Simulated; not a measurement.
# What other settings do to the phonons of Rb3Sb (model cell, started as anti-ReO3 type)

Which inputs matter for the phonons of Rb3Sb (model cell, started as anti-ReO3 type), and which break the run?

Main program and level: unnamed code; DFT PBEsol, scalar-relativistic, plane waves, PAW; PAW set soft_1.

The structure was built from a prototype and need not be the compound's stable phase.

## 1. The structure

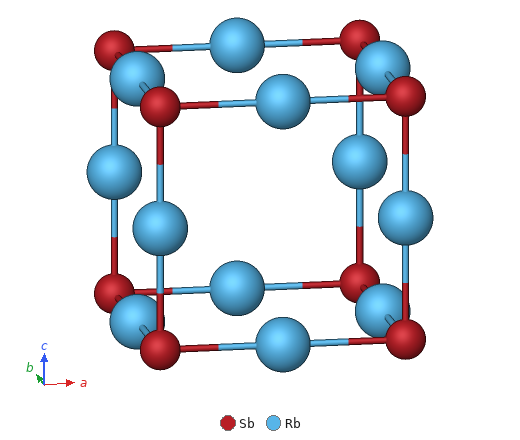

The cell as given, slightly off an axis (antimony red, rubidium blue). Some periodic images of atoms are drawn too.

As a file:

```cif
data_structure
_symmetry_space_group_name_H-M 'P 1'
_symmetry_Int_Tables_number 1
_cell_length_a 7.1099
_cell_length_b 7.1099
_cell_length_c 7.1099
_cell_angle_alpha 90.000
_cell_angle_beta 90.000
_cell_angle_gamma 90.000
_cell_volume 359.40
loop_
_atom_site_label
_atom_site_type_symbol
_atom_site_fract_x
_atom_site_fract_y
_atom_site_fract_z
_atom_site_occupancy
Sb1 Sb 0.00000 0.00000 0.00000 1
Rb2 Rb 0.50000 0.00000 0.00000 1
Rb3 Rb 0.00000 0.50000 0.00000 1
Rb4 Rb 0.00000 0.00000 0.50000 1
```

## 2. Linear response at the zone centre

The cell comes from relaxations at this level that are not shown. The zone centre comes first: it holds the modes that light can see, as far as symmetry allows. No field response is asked, since the mesh shows no gap.

Input file input.yaml:

```yaml
crystal:
  lattice:
    - [7.1098510963, 0.0, 0.0]
    - [0.0, 7.1098510963, 0.0]
    - [0.0, 0.0, 7.1098510963]
  atoms:
    - { symbol: Sb, position: [0.0, 0.0, 0.0] }
    - { symbol: Rb, position: [0.5, 0.0, 0.0] }
    - { symbol: Rb, position: [0.0, 0.5, 0.0] }
    - { symbol: Rb, position: [0.0, 0.0, 0.5] }
kpoints:
  mp_grid: { grid: [6, 6, 6] }
hamiltonian:
  xc: pbesol
  pseudopotentials: { kind: paw, paw: { folder: soft_1 }, xc_functional: pbe }
scf:
  occupations: { method: methfessel_paxton, width: 0.2 }
output:
  eigenvalues: true
phonons:
  method: dfpt
```

Started as:

```console
> dft run input.yaml --threads 4 --pin off --max-ram 10240MiB --backend cpu --events-out ev --progress --plain --runs-dir out
```

Numbers of over 12 decimals in the logs are rounded to 6 here.

Log:

```text
zone centre: on kpoints.mp_grid the ground state, and the responses unless they are solved on pairs of k-points, stand on 64 of the mesh's 216 k-points, reduced under 8 symmetry operations, with k and −k counted as one. Each operation leaves every solved displacement unchanged or reverses it
Engine: dft, aarch64-unknown-linux-gnu
Pseudopotentials: kind: paw
Pseudopotential: Sb, paw, valence charge 15, recommended cutoff 420 eV (normal), soft_1/Sb.paw
Pseudopotential: Rb, paw, valence charge 9, recommended cutoff 420 eV (normal), soft_1/Rb.paw
Functional definition: PBEsol
  exchange = pbesol_x
  correlation = pbesol_c
Crystal: 4 atoms, lattice volume = 359.403 Å³
Basis set: ecut = 420 eV, 7075 PW (Γ), exchange–correlation on 96×96×96 points (8 copies of the dense FFT grid, shifted against one another)
Bands: 26, of which v1, the nominal top of the filled ones, is band 21 counted from 1 (20 counted from 0)
Symmetry: 48 space group operations
k-points: 64 of 216 (irreducible under 8 space group operations)
Non-local potential: Sb, projectors of the file, l = 0: 2, l = 1: 2, l = 2: 2, l = 3: 1
Non-local potential: Rb, projectors of the file, l = 0: 3, l = 1: 2, l = 2: 2
PAW form: soft (Blöchl's): semilocal exchange-correlation on the pseudo side does not see the compensation charge
PAW frozen core: Sb, regenerated for the run's functional, and the local potential with it (the file was generated under x = pbe(κ = 0.804, μ = 0.219515), c = pbe(β = 0.066725))
PAW frozen core: Rb, regenerated for the run's functional, and the local potential with it (the file was generated under x = pbe(κ = 0.804, μ = 0.219515), c = pbe(β = 0.066725))
PAW one-centre angular grid: Sb, 590 points (default); XC on 64 Gauss nodes
PAW one-centre angular grid: Rb, 110 points (default); XC on 64 Gauss nodes
Initial density: superposition of atomic densities (chi_scale 0.1, normalization cell, long waves kept (reshape's long-wave potential 0.02 eV rms))
Initial wavefunctions: pseudopotential atomic-orbital guess
Functional: x = pbesol(κ = 0.804, μ = 0.123457), c = pbesol(β = 0.046)
SCF iter   1: F=—  HF=-16060.954546 eV  |F-HF|=—  |Δ(HF+E_count)|=         —  Δρ=1.90e-2  dr2=2.38e0  ethr=3.10e-3  ⟨swp⟩=7.0  Hψ=8571  notcnv=0
preconditioner: auto → Resta (q_TF=auto, 1.908 Å⁻¹)  ε∞=4.5  [insulator: Δε(μ)=0.224 eV  Ē_g=2.574 eV  σ=0.200 eV  W_gap=0.80  n_scr=32 (ndim 8)  ℏωp=4.8 eV  f_vac=0.192  D(μ)=1.25/eV (n_scr^D=0)  ε∞_Penn≈4.5]
SCF iter   2: F=—  HF=-16060.207357 eV  |F-HF|=—  |Δ(HF+E_count)|=   7.47e-1  S|Δr|=    0.00e0  Δρ=8.30e-3  dr2=8.38e-1  ethr=3.10e-3  ⟨swp⟩=2.9  Hψ=3720  notcnv=0  defer=26
SCF iter   3: F=—  HF=-16059.982288 eV  |F-HF|=—  |Δ(HF+E_count)|=   2.25e-1  S|Δr|=    0.00e0  Δρ=3.10e-3  dr2=1.38e-1  ethr=2.00e-3  ⟨swp⟩=1.5  Hψ=1683  notcnv=0  defer=26
SCF iter   4: F=—  HF=-16059.958537 eV  |F-HF|=—  |Δ(HF+E_count)|=   2.38e-2  S|Δr|=    0.00e0  Δρ=9.42e-4  dr2=1.83e-2  ethr=3.29e-4  ⟨swp⟩=2.4  Hψ=2292  notcnv=0  defer=26
SCF iter   5: F=—  HF=-16059.964135 eV  |F-HF|=—  |Δ(HF+E_count)|=   5.60e-3  S|Δr|=    0.00e0  Δρ=3.78e-4  dr2=1.83e-3  ethr=4.35e-5  ⟨swp⟩=2.0  Hψ=1831  notcnv=0  defer=26
SCF iter   6: F=—  HF=-16059.966683 eV  |F-HF|=—  |Δ(HF+E_count)|=   2.55e-3  S|Δr|=    0.00e0  Δρ=1.31e-4  dr2=2.87e-4  ethr=4.35e-6  ⟨swp⟩=3.0  Hψ=2848  notcnv=0  defer=26
SCF iter   7: F=—  HF=-16059.967194 eV  |F-HF|=—  |Δ(HF+E_count)|=   5.11e-4  S|Δr|=    0.00e0  Δρ=5.08e-5  dr2=3.27e-5  ethr=6.84e-7  ⟨swp⟩=3.1  Hψ=2910  notcnv=0  defer=26
SCF iter   8: F=—  HF=-16059.967329 eV  |F-HF|=—  |Δ(HF+E_count)|=   1.35e-4  S|Δr|=    0.00e0  Δρ=1.87e-5  dr2=6.23e-6  ethr=7.79e-8  ⟨swp⟩=2.7  Hψ=2583  notcnv=0  defer=26
SCF iter   9: F=—  HF=-16059.967346 eV  |F-HF|=—  |Δ(HF+E_count)|=   1.65e-5  S|Δr|=    0.00e0  Δρ=4.20e-6  dr2=1.38e-7  ethr=1.48e-8  ⟨swp⟩=3.3  Hψ=2536  notcnv=0  defer=26
SCF iter  10: F=—  HF=-16059.967498 eV  |F-HF|=—  |Δ(HF+E_count)|=   1.53e-4  S|Δr|=    0.00e0  Δρ=1.44e-6  dr2=2.94e-8  ethr=3.29e-10  ⟨swp⟩=3.1  Hψ=2776  notcnv=0  defer=29
SCF iter  11: F=—  HF=-16059.967498 eV  |F-HF|=—  |Δ(HF+E_count)|=   3.11e-8  S|Δr|=    0.00e0  Δρ=2.07e-7  dr2=3.23e-10  ethr=7.01e-11  ⟨swp⟩=2.0  Hψ=1911  notcnv=0  defer=29
SCF iter  12: F=—  HF=-16059.967498 eV  |F-HF|=—  |Δ(HF+E_count)|=   2.07e-9  S|Δr|=    0.00e0  Δρ=7.02e-8  dr2=3.26e-11  ethr=1.00e-12  ⟨swp⟩=2.3  Hψ=2580  notcnv=0  defer=29
SCF iter  13: F=-16059.967498 eV  HF=-16059.967498 eV  |F-HF|=7.28e-12  |Δ(HF+E_count)|=  2.53e-10  S|Δr|=    0.00e0  Δρ=1.91e-8  dr2=4.05e-12  ethr=1.00e-12  ⟨swp⟩=12.2  Hψ=10734  notcnv=0
SCF 1 converged in 13 iterations: F = -16059.967498 eV  dr2 = 4.05e-12
  greatest PAW one-centre occupation: 0.995 electrons in one spin orbital (limit 2), on the Sb atom at site 0 (counted from 0), in its partial waves of l = 2
DFPT response loops at Γ: preconditioner auto → none (partly filled bands, converged f_vac=0.410); β = 0.50; Broyden in place of MSR1
SCF converged after 13 iterations
Stability not checked: this state was not tested for a lower state beside it, because cold or Methfessel-Paxton smearing, or corrected tetrahedra, fill the levels in a way that the test cannot read (fill_not_monotonic; see scf.lower_state_search)
Free energy (F): -16059.967498 eV
Harris-Foulkes:  -16059.967498 eV  (|F-HF|=7.28e-12)
Internal energy: -16059.974548 eV  (E = F + TS)
E sigma→0 (E₀):  -16059.969261 eV
Entropy (-TS):   0.007050 eV (1.762 meV/atom)
Fermi energy:    1.483200 eV
Step filling:    the computed levels leave a gap of 0.0000 eV = 0.0 smearing widths at the electron count; against every level under it full and every level over it empty, smearing changes F+E_penalty+E_count by +4.432 meV and its σ→0 estimate by +2.669 meV
--- Per-component energies (eV) ---
  E_band       = -613.453606
  E_kinetic    = 704.458091
  E_local      = -5402.369662  (includes V_loc(G=0)·N_el)
  E_nonlocal   = 960.413117
  E_hartree    = 2041.163698
  E_xc         = -463.883355
  E_vxc        = -473.153433  (∫ρ·V_xc dr)
  E_paw        = -12190.424302  (= ΣΔE_a)
  E_vpaw       = -485.129075  (= ΣTr[D̂ρ^β])
  E_aug_tail   = 0.000078  (compensation charges beyond the density's cutoff)
  E_ewald      = -1710.035081
  E_core_change = 0.702869  (= ΣΔE_core)
  E_smearing   = 0.007050  (= −TS)
  E_closure    = -0.000000  (closes the sum)
  Σ components = -16059.967498   (vs F -16059.967498, Δ=0.00e0)
--- Band table (eV; the first three rows and the last of 64) ---
  k-point 0: bands = [... 17 lower, -6.0619, 1.1775, 1.3916, 1.3916, 1.3916, 3.3530, 3.3530, 4.1972, ... 1 higher]
  k-point 1: bands = [... 17 lower, -6.0305, 0.9612, 1.3777, 1.3777, 1.5084, 3.2831, 3.4639, 4.0905, ... 1 higher]
  k-point 2: bands = [... 17 lower, -5.9663, 0.6210, 1.3506, 1.3506, 1.7873, 2.8637, 3.7766, 3.9588, ... 1 higher]
  k-point 63: bands = [... 17 lower, -5.6829, 0.5072, 0.5072, 0.5072, 2.9394, 3.1918, 3.1918, 3.1918, ... 1 higher]
--- Phonons (Γ-DFPT): 3 representative perturbations + reference, on 64 of 216 k-points (Σ response iterations 10) ---
  k mesh reduced under 8 symmetry operations, with k and −k counted as one. Each operation leaves every solved displacement unchanged or reverses it
  ASR residual: 5.567e-5 → 0.000e0 eV/Å²; symmetrization residual: 2.380e-5 eV/Å²
  ASR residual per site (eV/Å²): 5.57e-5 3.65e-5 3.65e-5 3.65e-5
  Γ frequencies (cm⁻¹): 0.00 0.00 0.00 22.35 22.35 22.35 39.39 39.39 39.39 104.11 104.11 104.11
  non-analytic LO–TO correction: not included (Born effective charges unavailable; polar crystals: no LO–TO splitting at Γ)
```

Run time: 66 s. Hardware: 4 threads of Arm Neoverse V1, shared host; peak memory 2.1 GiB.

Numbers from this step:

- volume per atom: 89.85 Å³
- gap on the k-mesh: 0 eV
- sum-rule residual before enforcement: 5.57e-5 eV/Å²
- point group: m-3m
- highest optical mode at the zone centre (no LO-TO term): 104.1 cm⁻¹
- lowest optical zone-centre mode: 22.35 cm⁻¹

Patterns of degenerate modes are one choice out of their space. The modes at Γ (shares of kinetic energy by element, %):

```tsv
mode	frequency (cm⁻¹)	symmetry	Sb %	Rb %
1	0.0	acoustic	32	68
2	0.0	acoustic	32	68
3	0.0	acoustic	32	68
4	22.4	T2u	0	100
5	22.4	T2u	0	100
6	22.4	T2u	0	100
7	39.4	T1u	32	68
8	39.4	T1u	32	68
9	39.4	T1u	32	68
10	104.1	T1u	36	64
11	104.1	T1u	36	64
12	104.1	T1u	36	64
```

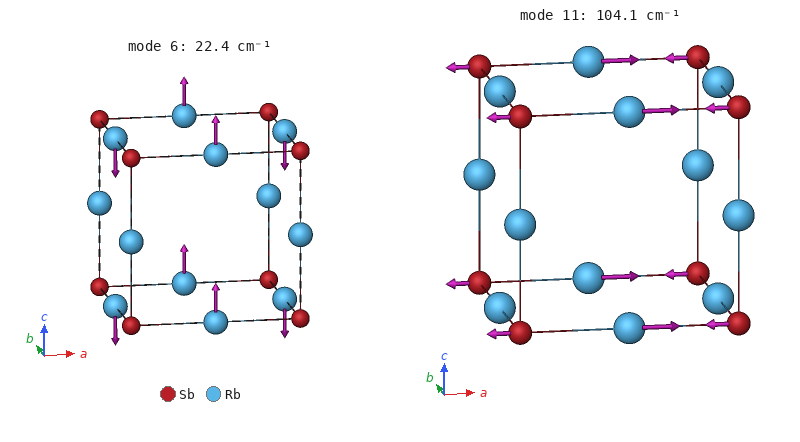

Displacement patterns of modes 6 and 11 at Γ; arrows are exaggerated. Some periodic images of atoms are drawn too.

Before it was imposed, the acoustic sum rule was missed by 5.6e-5 eV/Å². Small misses are needed for a sound result but don't prove that mesh and cutoff are converged. The lowest optical mode is real, 22.4 cm⁻¹.

## 3. Response at finite wavevector

Stability and thermal properties need the whole zone. Linear response on a 2×2×2 q mesh gives force constants as far as a supercell of that size would.

Edit input.yaml of step 2 so:

```diff
@@ -21 +21,8 @@
   method: dfpt
+  qmesh: [2, 2, 2]
+  temperatures: { t_max: 1000, t_step: 50 }
+  qpath:
+    path:
+      - [[0.0, 0.0, 0.0], [0.0, 0.5, 0.0], [0.5, 0.5, 0.0], [0.0, 0.0, 0.0], [0.5, 0.5, 0.5], [0.0, 0.5, 0.0]]
+      - [[0.5, 0.5, 0.5], [0.5, 0.5, 0.0]]
+    npoints: 10
```

Log:

```text
[...]
Crystal: 4 atoms, lattice volume = 359.403 Å³
Basis set: ecut = 420 eV, 7075 PW (Γ), exchange–correlation on 96×96×96 points (8 copies of the dense FFT grid, shifted against one another)
Bands: 26, of which v1, the nominal top of the filled ones, is band 21 counted from 1 (20 counted from 0)
Symmetry: 48 space group operations
k-points: 20 of 216
[...]
SCF iter   1: F=—  HF=-16060.954508 eV  |F-HF|=—  |Δ(HF+E_count)|=         —  Δρ=1.90e-2  dr2=2.38e0  ethr=3.10e-3  ⟨swp⟩=7.2  Hψ=2703  notcnv=0
[...]
SCF iter  13: F=-16059.967498 eV  HF=-16059.967498 eV  |F-HF|=9.09e-12  |Δ(HF+E_count)|=  2.53e-10  S|Δr|=    0.00e0  Δρ=1.85e-8  dr2=3.75e-12  ethr=1.00e-12  ⟨swp⟩=11.9  Hψ=3356  notcnv=0
SCF 1 converged in 13 iterations: F = -16059.967498 eV  dr2 = 3.75e-12
[...]
iter 1 solved again at ethr=5.00e-7 eV; its pass at ethr=3.10e-3 eV (dr2=2.10e-4 eV) is discarded
SCF iter   1: F=—  HF=-16059.967339 eV  |F-HF|=—  |Δ(HF+E_count)|=         —  Δρ=2.03e-6  dr2=6.50e-9  ethr=5.00e-7  ⟨swp⟩=4.2  Hψ=4190  notcnv=0
eigensolver tolerance schedule: the retry pair's looser diagonalisation over-reported the residual by 32285.58 of it (diagonalisation noise at an unbounded share of the residual, at the tolerance the schedule requests for it); recorded, not acted on — ethr = c·dr2/N_el stays at c = 1.0e-1
[...]
SCF iter   2: F=—  HF=-16059.967498 eV  |F-HF|=—  |Δ(HF+E_count)|=   1.59e-4  S|Δr|=    0.00e0  Δρ=2.76e-6  dr2=1.65e-8  ethr=1.55e-11  ⟨swp⟩=4.7  Hψ=1675  notcnv=0
[...]
SCF iter  10: F=-16059.967498 eV  HF=-16059.967498 eV  |F-HF|=7.28e-12  |Δ(HF+E_count)|=  2.91e-11  S|Δr|=    0.00e0  Δρ=2.58e-8  dr2=2.76e-12  ethr=1.00e-12  ⟨swp⟩=2.0  Hψ=1518  notcnv=0
SCF 2 converged in 10 iterations: F = -16059.967498 eV  dr2 = 2.76e-12
k-points: 40 of 216 (irreducible under 8 space group operations, time reversal used)
[...]
SCF iter   7: F=-16059.971910 eV  HF=-16059.971910 eV  |F-HF|=2.87e-10  |Δ(HF+E_count)|=   5.29e-9  Δρ=7.61e-8  dr2=5.70e-11  ethr=1.00e-12  ⟨swp⟩=10.3  Hψ=5892  notcnv=0
WARN: a fill by count may have filled part of one level: at k-index 0 the highest filled band, 1.399775 eV, and the lowest empty band, 1.399775 eV, stand 7.105e-15 eV apart, within the solve's uncertainty, 1.000e-5 eV. If they are one level, whatever splits it, however little, can move the result. A smearing (`scf.occupations.method` with a `width`) well over the split that the run's distortions make, where the deck  [...]
SCF 3 converged in 7 iterations: F = -16059.971910 eV  dr2 = 5.70e-11
NSCF: frozen V_eff on 40 k-points
[...]
phonons: the run's symmetry doesn't show that the Born effective charges vanish, and it interpolates frequencies without the dipole-dipole term. In a polar insulator or semiconductor they then lack LO-TO splitting, and the branches near Gamma, sound speeds, density of states, thermodynamics and thermal conductivity can be off. Where the input admits it, phonons.dielectric: true or phonons.non_analytic_term supplies t [...]
[...]
WARN: eigensolver did not converge in 4 slots of this pass, the one above among them; of largest residual over every band (k=6): 1 band(s) unlocked (lowest unlocked band 25, counted from 0; max residual 6.31e-4 eV among the unlocked bands, 6.31e-4 eV over every band); of lowest unlocked band (k=6): band 25
[...]
DFPT response loops at q = (0, 0, 0) (fractional): preconditioner auto → none (partly filled bands, converged f_vac=0.410); β = 0.50; Broyden in place of MSR1
[...]
SCF converged after 13 iterations
[...]
Free energy (F): -16059.967498 eV
[...]
Internal energy: -16059.974548 eV  (E = F + TS)
E sigma→0 (E₀):  -16059.969261 eV
Entropy (-TS):   0.007050 eV (1.762 meV/atom)
Fermi energy:    1.483200 eV
[...]
--- Band table (eV; the first three rows and the last of 20) ---
  k-point 0: bands = [... 17 lower, -6.0619, 1.1775, 1.3916, 1.3916, 1.3916, 3.3530, 3.3530, 4.1972, ... 1 higher]
  k-point 1: bands = [... 17 lower, -6.0305, 0.9612, 1.3777, 1.3777, 1.5084, 3.2831, 3.4639, 4.0905, ... 1 higher]
  k-point 2: bands = [... 17 lower, -5.9663, 0.6210, 1.3506, 1.3506, 1.7873, 2.8637, 3.7766, 3.9588, ... 1 higher]
  k-point 19: bands = [... 17 lower, -5.6829, 0.5072, 0.5072, 0.5072, 2.9394, 3.1918, 3.1918, 3.1918, ... 1 higher]
--- Phonons (Γ-DFPT): 3 representative perturbations + reference (Σ response iterations 10) ---
  ASR residual: 4.597e-5 → 0.000e0 eV/Å²; symmetrization residual: 2.131e-5 eV/Å²
  ASR residual per site (eV/Å²): 4.60e-5 2.79e-5 2.79e-5 2.79e-5
[...]
--- Phonons (arbitrary-q DFPT): 4 irreducible q on the 2×2×2 mesh ---
  q = [0.0000, 0.0000, 0.0000] (star 1, of the zone-centre solve; hermiticity 1.91e-5, symmetrization 3.85e-11): 0.00 0.00 0.00 22.35 22.35 22.35 39.39 39.39 39.39 104.11 104.11 104.11
  q = [0.0000, 0.0000, -0.5000] (star 3, 7 solved perturbations in 400 linear systems a pass and spin channel, the states on 64 of 216 k-point pairs; hermiticity 1.15e-5, symmetrization 2.08e-7): 10.96 10.96 26.00 26.49 26.49 29.67 33.84 33.84 75.82 85.52 104.14 104.14
[...]
sum rule: each row above includes the acoustic sum rule's correction from the zone centre's row sums; it moved no ω² by more than (0.32 cm⁻¹)²
  mesh force constants: q→R imaginary residual 1.83e-40; ASR residual 4.597e-5 → 0.000e0 eV/Å²; symmetrization residual 1.332e-15 eV/Å²
  interpolated dispersion: 62 rows × 12 modes
  density of states and harmonic sums: on the 10×10×10 q-mesh, interpolated from the force constants of a 2×2×2 supercell (no non-analytic term)
  largest difference from the sums on the solved wave vectors: F 3.13e-1 eV, S 3.85e-4 and C_V 7.25e-5 eV/K
  zero-point energy: 0.036311 eV/cell   skipped modes (ω ≤ 0): 28, of them read as no rigid motion or as one in doubt: 25 (2.820e-1 modes/cell left out, lowest -12.04 cm⁻¹)   left out of the sums: 2.38e-2 of the cell's modes: C_V's classical limit lies that fraction below 3 k_B per atom; for a crystal, a wire or a layer, F and S can be off by more, and a phonons.interpolated_qmesh denser along its periods is the remedy for the sampling
```

Run time: 5.2 min. Hardware: 4 threads; peak memory 1.9 GiB.

Numbers from this step:

- sum-rule residual before enforcement: 4.60e-5 eV/Å²
- lowest frequency on the path: -12.04 cm⁻¹
- highest frequency on the path or at a solved wavevector: 104.2 cm⁻¹
- lowest mode on the q mesh (acoustic modes at Γ apart): -12.04 cm⁻¹

Frequencies (cm⁻¹) solved at each irreducible wavevector; negative means imaginary. Frequencies by wavevector, by row:

```tsv
q in reciprocal lattice units	star	mode 1	mode 2	mode 3	mode 4	mode 10	mode 11	mode 12
0 0 0	1	0	0	0	22.4	104.1	104.1	104.1
0 0 -0.5	3	11	11	26	26.5	85.5	104.1	104.1
0 -0.5 -0.5	3	-11.6	23.3	26	26	81.5	89.2	104.2
-0.5 -0.5 -0.5	1	-12	-12	-12	43.8	81.4	81.4	93.3
```

Symmetry leaves 4 wavevectors to solve. The lowest mode among them, the acoustic zeros apart, lies at q = (-0.5, -0.5, -0.5) and is imaginary, 12.0i cm⁻¹, so the energy falls along it.

[end of part 1 of 2]

[Logs are printed without paths, hosts, clocks, repeated set-up lines and the standing remarks that a program may print on its own settings, such as how far it seeks lower states.]

[Hosts, paths, dates, database ids (printed as entryN), source tags and the programs' standing remarks are cut or masked in the printed files.]
